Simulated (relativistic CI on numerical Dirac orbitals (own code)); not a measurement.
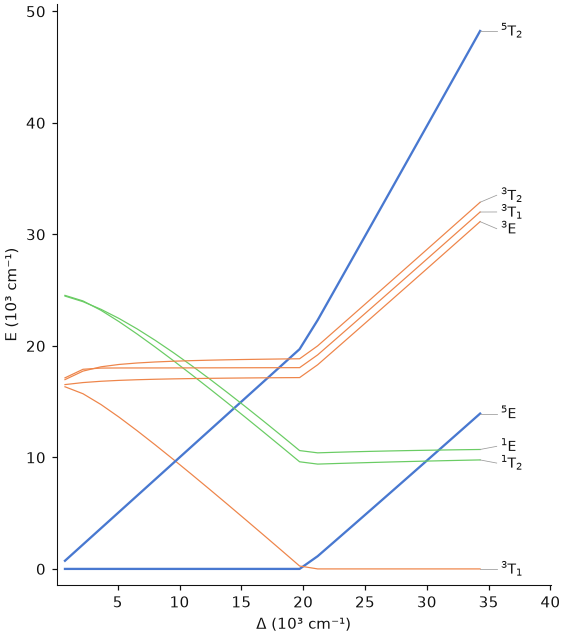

Term energies above the ground term against the cubic field splitting, with B = 730 cm⁻¹, C = 3,370 cm⁻¹. Parametric ligand-field model of a d shell (Racah B and C, crystal field, no spin-orbit coupling), computed by exact diagonalisation. Parity subscripts are left off.

Which d count and geometry does this diagram belong to?

Answer. d⁴ in an octahedral field (d⁶ in a tetrahedral field gives the same diagram). The ground state changes: ⁵E from Δ = 730 cm⁻¹, then ³T₁ from Δ = 21,170 cm⁻¹. This is a change of spin, from S = 2.0 to S = 1.0, between Δ = 19,710 cm⁻¹ and Δ = 21,170 cm⁻¹. At Δ = 13,870 cm⁻¹ the lowest spin-allowed transitions from ⁵E go to ⁵T₂ at 13,900 cm⁻¹ (721 nm).
